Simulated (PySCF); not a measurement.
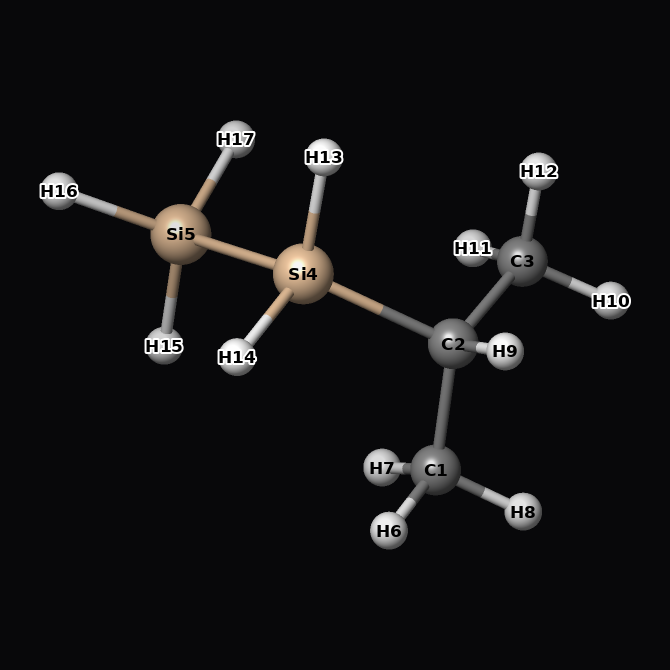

Computed geometry: PBE0-D3(BJ)/def2-SVP optimisation. No frequency run is at hand to confirm it as a minimum. Method: B3LYP/pcJ-1 indirect spin-spin coupling, non-relativistic, gas phase (PySCF 2.14.0). Isotopes: 13C, 1H, 29Si.

Give the spin–spin coupling constants of these pairs, with the number of bonds between them: C2/Si4, Si5/H17, Si5/H16, C2/Si5, C3/Si4, Si4/H9, Si4/H16, Si4/H12, Si4/H10, Si4/H8, Si4/H11.

```tsv
pair	bonds apart	J (Hz)
C2, Si4	1	−49.0
Si5, H17	1	−203.9
Si5, H16	1	−207.8
C2, Si5	2	−2.4
C3, Si4	2	−0.6
Si4, H9	2	6.9
Si4, H16	2	−7.8
Si4, H12	3	−3.2
Si4, H10	3	−21.2
Si4, H8	3	−21.2
Si4, H11	3	−5.0
```

Run time: the B3LYP/pcJ-1 indirect spin-spin coupling run behind this (17 atoms in its input) took 73 s of wall time on one thread of Intel Xeon Platinum 8259CL, with a peak memory of 1.1 GiB. The host was shared with other jobs.
